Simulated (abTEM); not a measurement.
# TaRu seen along [001] in a scanning transmission electron microscope

TaRu, cubic, space group Pm3̄m (No. 221); a = 3.175 Å. Multislice simulation (abTEM) with 300 keV electrons focused to a probe of 25 mrad half-angle, through 38 Å of crystal along [001], averaged over 2 snapshots of vibrating atoms. The potential is that of free atoms plus the change by bonding from a PBE density from GPAW (a 450 eV cutoff and 7 × 7 × 7 k-points). The annular bright-field detector collects from 12 to 25 mrad. Symbols in the lower left quarter mark the atom columns.

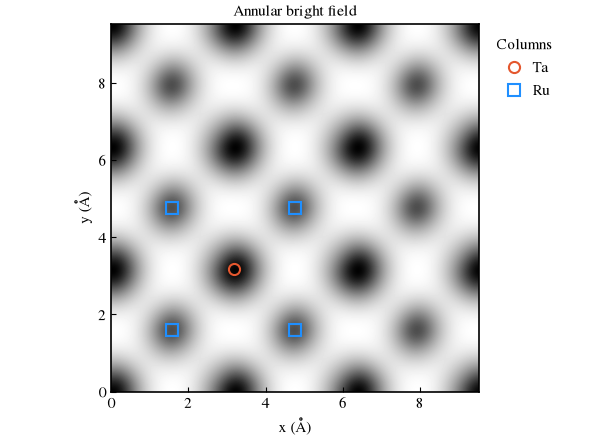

In the annular bright field atoms are dark: the Ta column lies about 47 % under the open gap and Ru about 34 %.

The run says nothing on whether this crystal structure is the stable one.

Measured cost: 45 s on 1 thread of Arm Neoverse V2, shared host (abTEM, STEM image, TaRu).
